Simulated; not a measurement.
Run report: CH5AlF2, nudged elastic band

The run: nudged elastic band of CH5AlF2. Method and program: RKS PBE-D4/6-31G*.

One setting was made poor on purpose. It belongs to a series of runs on one base structure; here: band between the two ends.

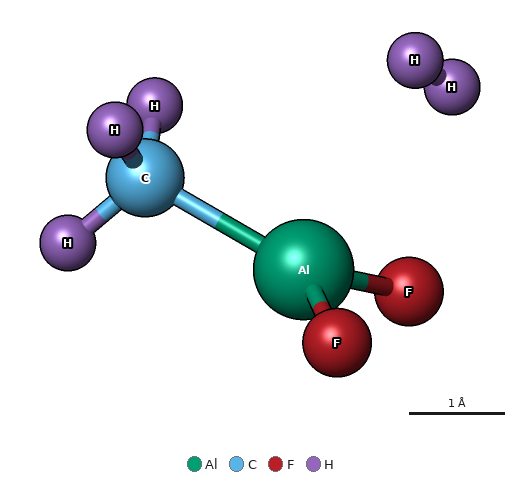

**Figure 1.** The structure as given in the input (ball-and-stick view, seen at a tilt). Sticks mark near contacts.

**Input file**
```yaml
crystal:
  periodic: [false, false, false]
  atoms:
    - { symbol: Al, position_ang: [-0.417009, 0.152218, -0.813691] }
    - { symbol: C, position_ang: [1.201666, 0.455883, 0.222462] }
    - { symbol: F, position_ang: [-0.70311, -1.27458, -1.636646] }
    - { symbol: F, position_ang: [-1.54963, 1.354619, -1.04946] }
    - { symbol: H, position_ang: [-1.549245, -0.8565, 1.257113] }
    - { symbol: H, position_ang: [-1.582633, -1.395799, 0.729181] }
    - { symbol: H, position_ang: [1.006666, 1.133394, 1.071076] }
    - { symbol: H, position_ang: [1.987596, 0.922195, -0.396945] }
    - { symbol: H, position_ang: [1.605701, -0.49143, 0.616812] }
basis:
  gaussian: { orbitals: "6-31G*" }
hamiltonian:
  xc: pbe
  dispersion: d4
neb:
  order_check: false
  images: 9
  f_tol: 0.2
  max_iterations: 60
  final_atoms:
    - { symbol: Al, position_ang: [-1.08647821, -0.34806056, -0.93815665] }
    - { symbol: C, position_ang: [0.88323645, 0.2754302, 0.81307612] }
    - { symbol: F, position_ang: [-0.1132397, -1.36263852, -1.83794907] }
    - { symbol: F, position_ang: [-1.25420931, 1.22375956, -1.47501212] }
    - { symbol: H, position_ang: [0.32996164, -0.09295148, 1.68895753] }
    - { symbol: H, position_ang: [-2.04566004, -0.92663463, 0.17623479] }
    - { symbol: H, position_ang: [1.86471514, 0.66236364, 1.12792152] }
    - { symbol: H, position_ang: [0.3433775, 1.1186504, 0.34268727] }
    - { symbol: H, position_ang: [1.07829853, -0.54991862, 0.10214261] }
  initial_path:
    images:
      - { positions_ang: [[-0.417009, 0.152218, -0.813691], [1.201666, 0.455883, 0.222462], [-0.70311, -1.27458, -1.636646], [-1.54963, 1.354619, -1.04946], [-1.549245, -0.8565, 1.257113], [-1.582633, -1.395799, 0.729181], [1.006666, 1.133394, 1.071076], [1.987596, 0.922195, -0.396945], [1.605701, -0.49143, 0.616812]] }
      - { positions_ang: [[-0.50795831, 0.10754672, -0.82791758], [1.14696486, 0.40987282, 0.27605066], [-0.70549921, -1.27067773, -1.70947113], [-1.59518432, 1.33497612, -1.07744261], [-1.30582593, -0.75761838, 1.14452168], [-1.50242938, -1.2765136, 0.77383513], [0.97335881, 1.08684161, 1.12576673], [1.91217224, 0.89015383, -0.35629109], [1.58440323, -0.52458139, 0.65085019]] }
      - { positions_ang: [[-0.59890762, 0.06287543, -0.84214416], [1.09226372, 0.36386264, 0.32963932], [-0.70788842, -1.26677545, -1.78229626], [-1.64073864, 1.31533323, -1.10542522], [-1.06240685, -0.65873677, 1.03193036], [-1.42222576, -1.1572282, 0.81848927], [0.94005162, 1.04028923, 1.18045747], [1.83674848, 0.85811266, -0.31563717], [1.56310546, -0.55773277, 0.68488839]] }
      - { positions_ang: [[-0.68985693, 0.01820415, -0.85637074], [1.03756258, 0.31785246, 0.38322799], [-0.71027762, -1.26287318, -1.85512138], [-1.68629296, 1.29569035, -1.13340782], [-0.81898778, -0.55985515, 0.91933904], [-1.34202213, -1.0379428, 0.8631434], [0.90674443, 0.99373684, 1.2351482], [1.76132473, 0.82607149, -0.27498326], [1.54180769, -0.59088416, 0.71892658]] }
      - { positions_ang: [[-0.78080624, -0.02646713, -0.87059732], [0.98286144, 0.27184228, 0.43681665], [-0.71266683, -1.25897091, -1.92794651], [-1.73184728, 1.27604746, -1.16139043], [-0.57556871, -0.46097354, 0.80674771], [-1.26181851, -0.9186574, 0.90779754], [0.87343724, 0.94718446, 1.28983893], [1.68590097, 0.79403032, -0.23432935], [1.52050992, -0.62403555, 0.75296478]] }
      - { positions_ang: [[-0.87175555, -0.07113841, -0.8848239], [0.9281603, 0.2258321, 0.49040531], [-0.71505604, -1.25506863, -2.00077164], [-1.7774016, 1.25640458, -1.18937304], [-0.33214963, -0.36209192, 0.69415639], [-1.18161489, -0.799372, 0.95245167], [0.84013005, 0.90063207, 1.34452966], [1.61047721, 0.76198915, -0.19367543], [1.49921215, -0.65718693, 0.78700297]] }
      - { positions_ang: [[-0.91470008, -0.12652284, -0.89549045], [0.91917553, 0.23575172, 0.55493947], [-0.59469277, -1.27658261, -1.96820713], [-1.67276314, 1.24987557, -1.24650085], [-0.19972738, -0.30826384, 0.89311662], [-1.35442392, -0.82482453, 0.7972083], [1.04504707, 0.85297839, 1.30120804], [1.35705727, 0.8333214, -0.08640289], [1.41502943, -0.63573327, 0.6500309]] }
      - { positions_ang: [[-0.95764462, -0.18190727, -0.906157], [0.91019076, 0.24567134, 0.61947363], [-0.4743295, -1.29809659, -1.93564261], [-1.56812468, 1.24334657, -1.30362867], [-0.06730512, -0.25443575, 1.09207685], [-1.52723295, -0.85027705, 0.64196492], [1.24996409, 0.8053247, 1.25788641], [1.10363732, 0.90465365, 0.02086965], [1.3308467, -0.61427961, 0.51305883]] }
      - { positions_ang: [[-1.00058915, -0.2372917, -0.91682355], [0.90120599, 0.25559096, 0.6840078], [-0.35396624, -1.31961056, -1.9030781], [-1.46348623, 1.23681757, -1.36075649], [0.06511713, -0.20060766, 1.29103708], [-1.70004198, -0.87572958, 0.48672154], [1.4548811, 0.75767101, 1.21456478], [0.85021738, 0.9759859, 0.12814219], [1.24666398, -0.59282594, 0.37608675]] }
      - { positions_ang: [[-1.04353368, -0.29267613, -0.9274901], [0.89222122, 0.26551058, 0.74854196], [-0.23360297, -1.34112454, -1.87051359], [-1.35884777, 1.23028856, -1.4178843], [0.19753939, -0.14677957, 1.4899973], [-1.87285101, -0.9011821, 0.33147817], [1.65979812, 0.71001733, 1.17124315], [0.59679744, 1.04731815, 0.23541473], [1.16248126, -0.57137228, 0.23911468]] }
      - { positions_ang: [[-1.08647821, -0.34806056, -0.93815665], [0.88323645, 0.2754302, 0.81307612], [-0.1132397, -1.36263852, -1.83794907], [-1.25420931, 1.22375956, -1.47501212], [0.32996164, -0.09295148, 1.68895753], [-2.04566004, -0.92663463, 0.17623479], [1.86471514, 0.66236364, 1.12792152], [0.3433775, 1.1186504, 0.34268727], [1.07829853, -0.54991862, 0.10214261]] }
```

Hardware: 2 threads of Intel Xeon (Sapphire Rapids), 16 GiB of memory available, shared host.

Launched with:
```bash
dft run input.yaml --threads 2 --pin off --max-ram 3072MiB --backend cpu --events-out ev --progress --plain --runs-dir out
```

**The program's output**
```
Engine: dft, x86_64-unknown-linux-gnu
Functional definition: PBE
  parameter kappa = 0.804
  parameter beta = 0.06672455060314922
  exchange = pbe_x(kappa = kappa, mu = beta*pi^2/3)
  correlation = pbe_c(beta = beta)
855 factors; their error is unknown
mean field evaluation 1: about -13131.8400 eV, gradient 7.0e1 eV
mean field evaluation 2: about -13111.8531 eV, gradient 1.2e2 eV
mean field evaluation 4: about -13141.3311 eV, gradient 7.5e0 eV
mean field evaluation 8: about -13141.4599 eV, gradient 1.1e-1 eV
mean field evaluation 16: about -13141.4209 eV, gradient 2.3e-5 eV
mean field -13141.42088429 eV, -482.9383099225 hartree, gradient 2.3e-5 eV, S^2 0.000000; 0 other end points of the search recorded, 0 dependent functions left out
the calculation of the forces begins
reference -13141.42093157 eV, -482.9383116602 hartree; 21, 21 occupied and 53, 53 virtual orbitals, 855 factors
855 factors; their error is unknown
mean field evaluation 32: about -13141.7604 eV, gradient 4.5e-5 eV
mean field -13141.76036887 eV, -482.9507857510 hartree, gradient 4.5e-5 eV, S^2 0.000000; 0 other end points of the search recorded, 0 dependent functions left out
[... from here on the field's lines of each further geometry are left out, up to the last ...]
NEB iter   1: max|band force component| = 9.209e0 eV/Å  barrier→ = 3.6435 eV  barrier← = 3.9761 eV  Δτ_max = 0.2000 Å  (270 SCF iters)
NEB iter   2: max|band force component| = 2.710e0 eV/Å  barrier→ = 1.5082 eV  barrier← = 1.8409 eV  Δτ_max = 0.2000 Å  (272 SCF iters)
NEB iter   3: max|band force component| = 1.187e0 eV/Å  barrier→ = 1.3877 eV  barrier← = 1.7203 eV  Δτ_max = 0.2000 Å  (251 SCF iters)
NEB iter   4: max|band force component| = 1.037e0 eV/Å  barrier→ = 1.3471 eV  barrier← = 1.6797 eV  Δτ_max = 0.1507 Å  (266 SCF iters)
NEB iter   5: max|band force component| = 8.907e-1 eV/Å  barrier→ = 1.4926 eV  barrier← = 1.8252 eV  Δτ_max = 0.1994 Å  (241 SCF iters)
NEB iter   6: max|band force component| = 1.922e0 eV/Å  barrier→ = 1.5382 eV  barrier← = 1.8708 eV  Δτ_max = 0.0996 Å  (264 SCF iters)
NEB iter   7: max|band force component| = 8.791e-1 eV/Å  barrier→ = 1.4388 eV  barrier← = 1.7715 eV  Δτ_max = 0.1965 Å  (246 SCF iters)
NEB iter   8: max|band force component| = 8.012e-1 eV/Å  barrier→ = 1.3334 eV  barrier← = 1.6660 eV  CI = image 4  Δτ_max = 0.1185 Å  (252 SCF iters)
NEB iter   9: max|band force component| = 2.086e-1 eV/Å  barrier→ = 1.4031 eV  barrier← = 1.7357 eV  CI = image 4  Δτ_max = 0.0365 Å  (241 SCF iters)
the calculation of the forces begins
reference -13141.74888165 eV, -482.9503636035 hartree; 21, 21 occupied and 53, 53 virtual orbitals, 855 factors
855 factors; their error is unknown
mean field evaluation 928: about -13140.0209 eV, gradient 3.2e-5 eV
mean field -13140.02088951 eV, -482.8868610634 hartree, gradient 2.1e-5 eV, S^2 0.000000; 1 other end points of the search recorded, 0 dependent functions left out
the calculation of the forces begins
reference -13140.02093768 eV, -482.8868628337 hartree; 21, 21 occupied and 53, 53 virtual orbitals, 855 factors
NEB iter  10: max|band force component| = 1.476e-1 eV/Å  barrier→ = 1.3992 eV  barrier← = 1.7318 eV  CI = image 4  Δτ_max = 0.0000 Å  (475 SCF iters)
```

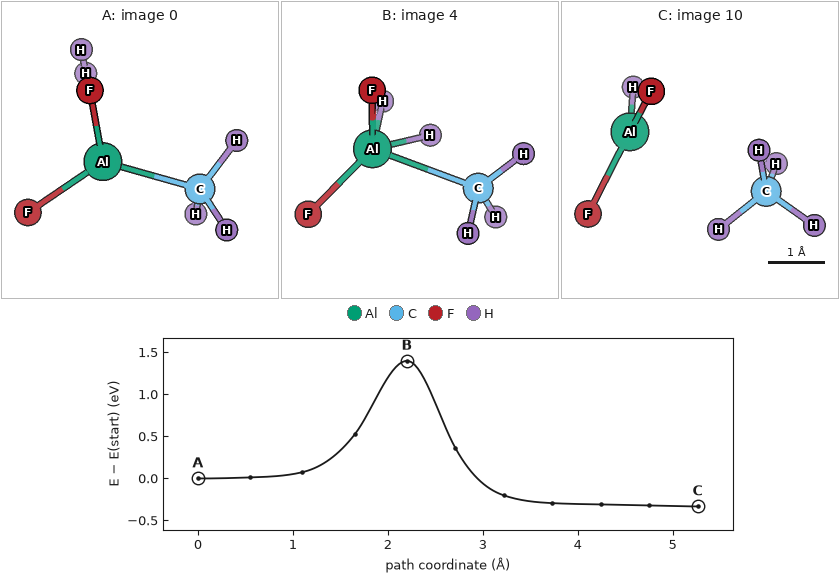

**Figure 2.** Images of the last band (counted from 0; ball-and-stick, seen at a tilt) above the energy along the path; the line is a cubic interpolation that uses the forces. The highest image is number 4, 1.399 eV above the start and 1.732 eV above the end (the climbing image); the end lies 0.333 eV below the start. The path is 5.26 Å long. The band converged in 10 iterations.

```
Total energy: -13140.14901319 eV, -482.8915695218 hartree
Atom 0 at    -0.771296    -0.123404    -0.724867 Å, force     0.023322    -0.021633     0.146265 eV/Å
Atom 1 at     0.905496     0.218296     0.471862 Å, force    -0.072256     0.003850    -0.130044 eV/Å
Atom 2 at    -0.526021    -1.337129    -1.831976 Å, force     0.016261    -0.049218    -0.044288 eV/Å
Atom 3 at    -1.524705     1.285110    -1.183494 Å, force    -0.027138     0.036365     0.000275 eV/Å
Atom 4 at    -0.439718    -0.393309     0.882933 Å, force    -0.017225     0.020867    -0.061889 eV/Å
Atom 5 at    -1.463152    -0.760187     0.772584 Å, force     0.039029     0.022788    -0.018216 eV/Å
Atom 6 at     0.941566     0.792461     1.410961 Å, force     0.008560     0.004309     0.053948 eV/Å
Atom 7 at     1.258553     0.936529    -0.304615 Å, force     0.022026    -0.001555     0.024764 eV/Å
Atom 8 at     1.619280    -0.618365     0.506516 Å, force     0.007420    -0.015772     0.029186 eV/Å
Dipole moment:     0.346284     0.036254     0.455053 e Å
this run last wrote the band of iteration 10 to [file]
```

**The last band as extended XYZ (Å, eV, eV/Å)**
```
9
Properties=species:S:1:pos:R:3:forces:R:3 image=0 energy=-13141.54818
Al   -0.4170    0.1522   -0.8137   -0.0052  -0.0104  -0.0209
C     1.2017    0.4559    0.2225   -0.0060  -0.0012   0.0025
F    -0.7031   -1.2746   -1.6366    0.0091   0.0118   0.0119
F    -1.5496    1.3546   -1.0495    0.0032  -0.0001   0.0069
H    -1.5492   -0.8565    1.2571   -0.0035  -0.0185  -0.0202
H    -1.5826   -1.3958    0.7292    0.0005   0.0203   0.0203
H     1.0067    1.1334    1.0711    0.0041  -0.0022   0.0014
H     1.9876    0.9222   -0.3969   -0.0057  -0.0012  -0.0028
H     1.6057   -0.4914    0.6168    0.0035   0.0015   0.0010
9
Properties=species:S:1:pos:R:3:forces:R:3 image=1 energy=-13141.53601
Al   -0.4106    0.1110   -0.8742    0.0029   0.0053   0.0306
C     1.1653    0.4132    0.2274    0.0205   0.0210  -0.0379
F    -0.6579   -1.3018   -1.7274   -0.0063  -0.0089  -0.0042
F    -1.5433    1.3085   -1.1324    0.0026   0.0133  -0.0069
H    -1.2945   -0.7574    1.2880   -0.0391  -0.0082  -0.0011
H    -1.7204   -1.2194    0.8697    0.0158  -0.0157   0.0048
H     0.8974    0.9230    1.1688   -0.0004   0.0038   0.0017
H     1.8941    1.0580   -0.2948    0.0002  -0.0110   0.0064
H     1.6699   -0.5353    0.4749    0.0037   0.0004   0.0066
9
Properties=species:S:1:pos:R:3:forces:R:3 image=2 energy=-13141.47343
Al   -0.4587    0.0489   -0.8666    0.0396   0.0347  -0.0257
C     1.0930    0.3545    0.2640    0.0906   0.0423  -0.0759
F    -0.6147   -1.3216   -1.8061   -0.0178  -0.0005  -0.0028
F    -1.5981    1.2386   -1.1343   -0.0230  -0.0092   0.0026
H    -0.9878   -0.7007    1.1554   -0.1414  -0.0868   0.0983
H    -1.6859   -0.9031    0.9472   -0.0971  -0.0608   0.0477
H     0.8339    0.7931    1.2440   -0.0272   0.0213  -0.0598
H     1.7623    1.0683   -0.2430    0.1582   0.0375   0.0309
H     1.6561   -0.5779    0.4394    0.0182   0.0214  -0.0153
9
Properties=species:S:1:pos:R:3:forces:R:3 image=3 energy=-13141.02385
Al   -0.5717   -0.0273   -0.7876    0.5187   0.2497  -0.1230
C     0.9804    0.2812    0.3588    0.2519   0.2153  -0.3877
F    -0.5874   -1.3386   -1.8166   -0.1530  -0.0467   0.0380
F    -1.5643    1.2585   -1.1636   -0.1513  -0.0952   0.0390
H    -0.7577   -0.5448    0.9965   -0.8507  -0.3996   0.2930
H    -1.4930   -0.8012    0.8819   -0.1109  -0.1442   0.3124
H     0.8753    0.7692    1.3465   -0.1918  -0.0348  -0.1690
H     1.4916    1.0086   -0.2884    0.6567   0.2080   0.0694
H     1.6268   -0.6057    0.4723    0.0304   0.0474  -0.0719
9
Properties=species:S:1:pos:R:3:forces:R:3 image=4 energy=-13140.14897
Al   -0.7713   -0.1234   -0.7249    0.0233  -0.0216   0.1463
C     0.9055    0.2183    0.4719   -0.0723   0.0039  -0.1300
F    -0.5260   -1.3371   -1.8320    0.0163  -0.0492  -0.0443
F    -1.5247    1.2851   -1.1835   -0.0271   0.0364   0.0003
H    -0.4397   -0.3933    0.8829   -0.0172   0.0209  -0.0619
H    -1.4632   -0.7602    0.7726    0.0390   0.0228  -0.0182
H     0.9416    0.7925    1.4110    0.0086   0.0043   0.0539
H     1.2586    0.9365   -0.3046    0.0220  -0.0016   0.0248
H     1.6193   -0.6184    0.5065    0.0074  -0.0158   0.0292
9
Properties=species:S:1:pos:R:3:forces:R:3 image=5 energy=-13141.18519
Al   -0.9908   -0.2091   -0.7120   -1.0525  -0.3955   0.0357
C     0.9113    0.1957    0.5671    0.0764   0.0013   0.3059
F    -0.4805   -1.3190   -1.8435    0.1961   0.0919  -0.0550
F    -1.4858    1.3035   -1.2026    0.1893   0.0915  -0.0665
H    -0.1242   -0.2701    0.8398    1.4385   0.5529  -0.2071
H    -1.6109   -0.7897    0.6716   -0.6610  -0.1207  -0.4683
H     1.0304    0.8308    1.4504    0.3572   0.1267   0.2311
H     1.1040    0.8755   -0.2985   -0.6203  -0.3081   0.0824
H     1.6465   -0.6175    0.5275    0.0761  -0.0400   0.1417
9
Properties=species:S:1:pos:R:3:forces:R:3 image=6 energy=-13141.74883
Al   -1.1593   -0.2742   -0.7443   -0.1721  -0.0534  -0.0821
C     0.9841    0.2238    0.6357    0.0844   0.0162   0.0653
F    -0.4202   -1.2917   -1.8384    0.0256   0.0135   0.0313
F    -1.4208    1.3003   -1.2299    0.0423   0.0003   0.0168
H     0.0252   -0.2608    0.9179    0.1537   0.0327   0.0508
H    -1.9031   -0.8682    0.5241   -0.2313  -0.0442  -0.1203
H     1.1922    0.8999    1.4760    0.1475   0.0455   0.0191
H     0.9601    0.8357   -0.2836   -0.1272  -0.0498   0.0130
H     1.7417   -0.5649    0.5424    0.0771   0.0393   0.0061
9
Properties=species:S:1:pos:R:3:forces:R:3 image=7 energy=-13141.84166
Al   -1.2163   -0.3067   -0.7860   -0.0194  -0.0282   0.0009
C     1.0134    0.2420    0.6784   -0.0304  -0.0107   0.0147
F    -0.3823   -1.3512   -1.7786    0.0216  -0.0197  -0.0012
F    -1.3429    1.2800   -1.2857    0.0079   0.0295  -0.0110
H     0.1302   -0.2929    1.0833    0.0322   0.0047   0.0202
H    -2.1249   -0.8691    0.3817   -0.0347   0.0080  -0.0072
H     1.3810    0.8820    1.4938    0.0244  -0.0004   0.0198
H     0.7687    0.9079   -0.1675   -0.0212   0.0117  -0.0049
H     1.7732   -0.4920    0.3806    0.0196   0.0053  -0.0313
9
Properties=species:S:1:pos:R:3:forces:R:3 image=8 energy=-13141.85721
Al   -1.1867   -0.3184   -0.8181    0.0537   0.0003  -0.1021
C     0.9768    0.2457    0.7134    0.0119   0.0776  -0.0104
F    -0.2881   -1.3682   -1.7508   -0.0186  -0.0244   0.0510
F    -1.2953    1.2514   -1.3819   -0.0335  -0.0078   0.0480
H     0.1668   -0.2562    1.2740    0.0084  -0.0150   0.0065
H    -2.1436   -0.8613    0.3195   -0.0099   0.0212  -0.0059
H     1.5838    0.7959    1.4496    0.0009  -0.0349   0.0011
H     0.5897    1.0054    0.0067    0.0017  -0.0229   0.0187
H     1.5967   -0.4942    0.1875   -0.0146   0.0060  -0.0068
9
Properties=species:S:1:pos:R:3:forces:R:3 image=9 energy=-13141.86960
Al   -1.1427   -0.3397   -0.8732    0.0010   0.0149  -0.0383
C     0.9346    0.2663    0.7576    0.0157  -0.0362   0.0071
F    -0.2105   -1.3767   -1.7857    0.0170  -0.0358   0.0004
F    -1.2819    1.2300   -1.4258   -0.0171   0.0084   0.0151
H     0.2259   -0.1730    1.4788   -0.0061   0.0232   0.0106
H    -2.1049   -0.8952    0.2527    0.0044   0.0058   0.0060
H     1.7678    0.7132    1.3214    0.0138  -0.0038   0.0020
H     0.4697    1.0882    0.1814   -0.0148   0.0073   0.0103
H     1.3420   -0.5130    0.0926   -0.0138   0.0162  -0.0132
9
Properties=species:S:1:pos:R:3:forces:R:3 image=10 energy=-13141.88081
Al   -1.0865   -0.3481   -0.9382    0.0199   0.0220  -0.0196
C     0.8832    0.2754    0.8131   -0.0155  -0.0044  -0.0173
F    -0.1132   -1.3626   -1.8379   -0.0017  -0.0080  -0.0029
F    -1.2542    1.2238   -1.4750   -0.0056  -0.0032   0.0010
H     0.3300   -0.0930    1.6890    0.0019  -0.0058  -0.0003
H    -2.0457   -0.9266    0.1762   -0.0137  -0.0096   0.0150
H     1.8647    0.6624    1.1279    0.0012   0.0003  -0.0094
H     0.3434    1.1186    0.3427    0.0088  -0.0001   0.0097
H     1.0783   -0.5499    0.1021    0.0047   0.0088   0.0238
```

**Results in brief**

```json
{"quantity": "outcome", "value": "converged"}
{"quantity": "highest image above the start", "value": "1.399 eV"}
{"quantity": "highest image above the end", "value": "1.732 eV"}
{"quantity": "wall time", "value": "74 s (CPU time 2.3 min)"}
{"quantity": "peak memory", "value": "0.17 GiB"}
```

**Notes**

A deliberately poor setting: loose force. Whether the highest image is a saddle point, and of what order, was not checked.
